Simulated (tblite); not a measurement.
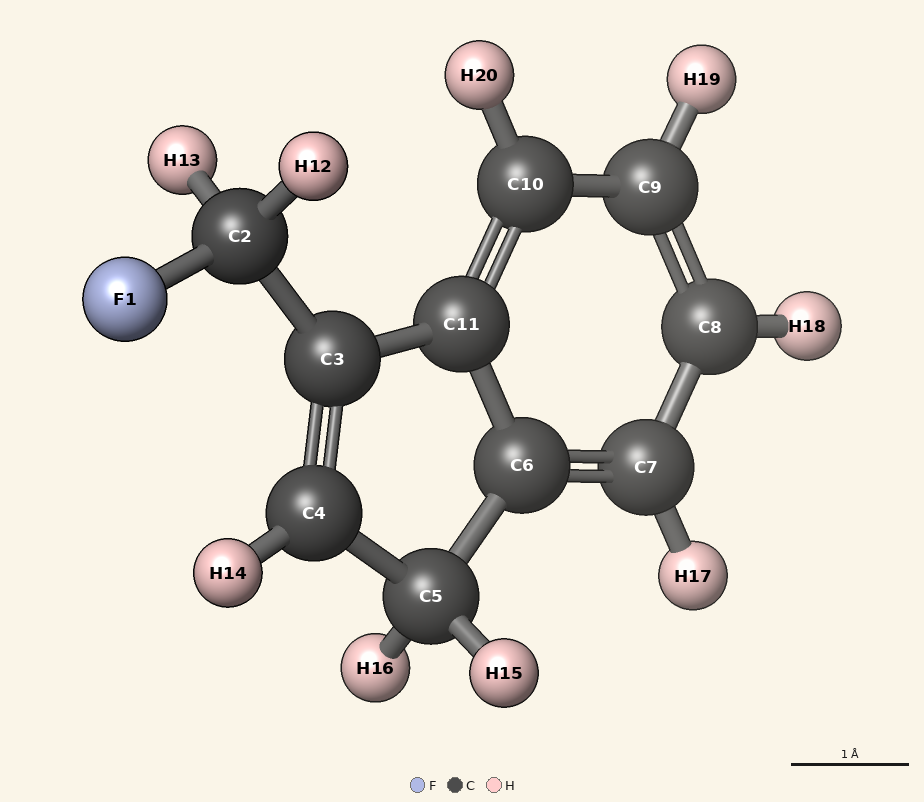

The atoms are numbered. The computed structure is the end point of a GFN2-xTB optimisation. A GFN2-xTB frequency run at this geometry shows a minimum.

Give these bond angles: C2–C3–C4, C4–C5–C6, C4–C5–H15, C5–C6–C11, C6–C7–C8, C6–C7–H17, C7–C6–C11, C7–C8–C9, C9–C8–H18, C9–C10–H20, C10–C9–H19, C11–C10–H20.

```csv
angle,degrees
C2–C3–C4,127.8
C4–C5–C6,102.5
C4–C5–H15,111.5
C5–C6–C11,109.0
C6–C7–C8,118.6
C6–C7–H17,121.0
C7–C6–C11,120.6
C7–C8–C9,120.9
C9–C8–H18,119.5
C9–C10–H20,120.6
C10–C9–H19,119.5
C11–C10–H20,121.1
```

Time and hardware: the GFN2-xTB harmonic vibrations run behind this (20 atoms in its input) took 0.75 s (wall time) on one thread of Arm Neoverse V2, with a peak memory of 0.18 GiB. The host was shared with other jobs.
